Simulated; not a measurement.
The Pu¹²⁺ ion in the configuration [Xe] 4f14 5d10 6s2 6p2 (6p1/2: 1, 6p3/2: 1). The calculation used the in-house radial solver at this level: Dirac Kohn-Sham, relativistic LDA (MacDonald-Vosko exchange, VWN5 correlation), spin-unpolarised, spherical densities, finite nucleus.

```
Z 94
configuration [Hg] 6p1 6p1
relativity Dirac
functional lda_x_rel,vwn5
spin unpolarised
j_filling energy
nucleus finite rms 5.8948 fm
c 137.035999084
```

Wanted: the number of electrons inside radius r (solid) and the radial density 4πr²ρ (dashed).

The count levels off at 82 electrons. Half of them lie within 0.291 bohr, 90 % within 0.907 bohr and 99 % within 1.66 bohr. The radial density has minima at 0.0176, 0.0720 and 0.202 bohr, where the count stands at 2.1, 10.9 and 30.2; these part the shells that the density resolves.

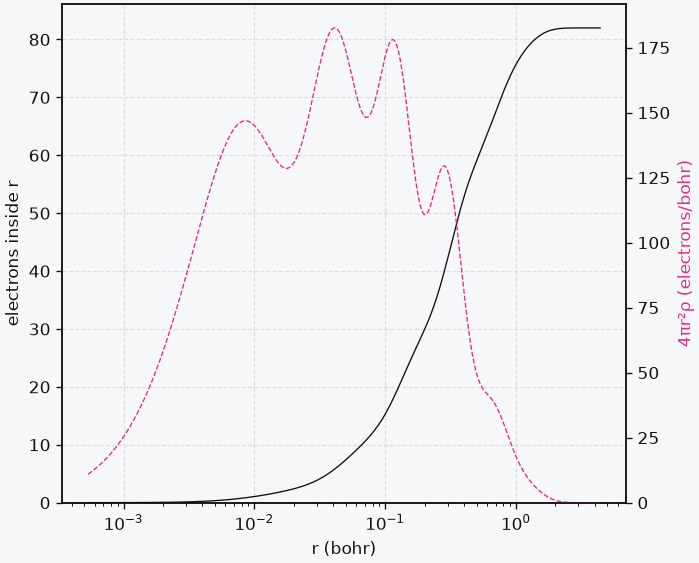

Cost: the run behind this took 0.18 s of wall time on one thread (processor not recorded).
